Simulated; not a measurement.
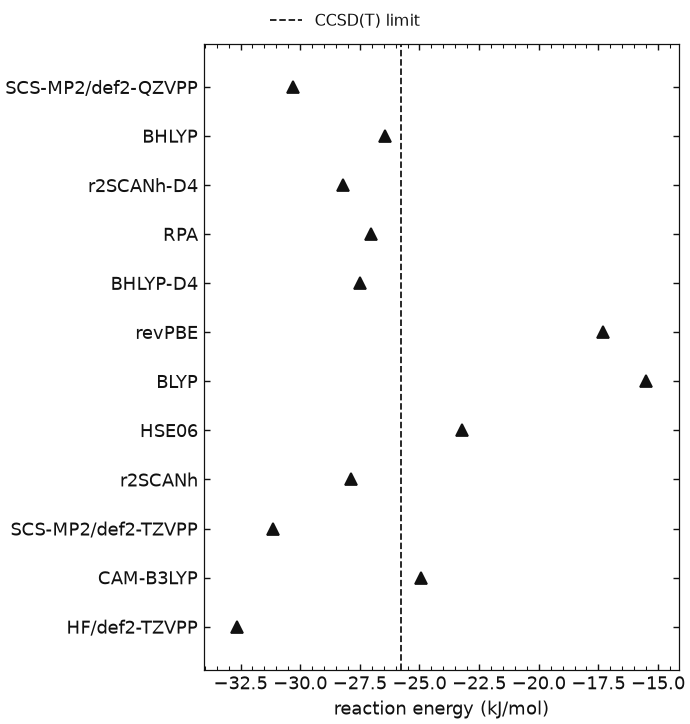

Electronic reaction energy of SnSiH₄Cl₂ ([SiH3][SnH]([Cl])[Cl]) + SiH₄SO₂ (O[SiH](O)S) → Si₂H₆SO₂ (O[SiH](O)S[SiH3]) + SnH₂Cl₂ ([Cl][SnH2][Cl]) (SMILES in brackets) at several levels (functionals in def2-TZVPP unless a basis is named), isolated molecules at PBE0-D4 triple-zeta geometries, minima by their frequencies, no zero-point or thermal terms. The line is frozen-core CCSD(T) at the basis limit (MP2 extrapolated from triple and quadruple zeta, plus CCSD(T) less MP2 in a smaller set). RPA holds a correlation term that converges slowly with the basis, so part of the distance to the limit is basis error. No dispersion term is added to BHLYP, revPBE, BLYP, HSE06, r2SCANh and CAM-B3LYP. The distance of SCS-MP2/def2-QZVPP and SCS-MP2/def2-TZVPP to the limit includes basis error. Core potentials past Kr.

**Which level comes closest to the line (CCSD(T) limit), and which misses most?**

Closest BHLYP (−26.4 kJ/mol), against −25.8 kJ/mol; farthest BLYP (−15.5 kJ/mol).

**What range do the values span, the line included?**

From −32.7 kJ/mol (HF/def2-TZVPP) to −15.5 kJ/mol (BLYP).

Known limits of this run: outer-core shells are correlated without core-valence functions, which makes the correlated values less sure; spin-orbit coupling is left out, and with Sn it can shift these values; one conformer of each flexible molecule.
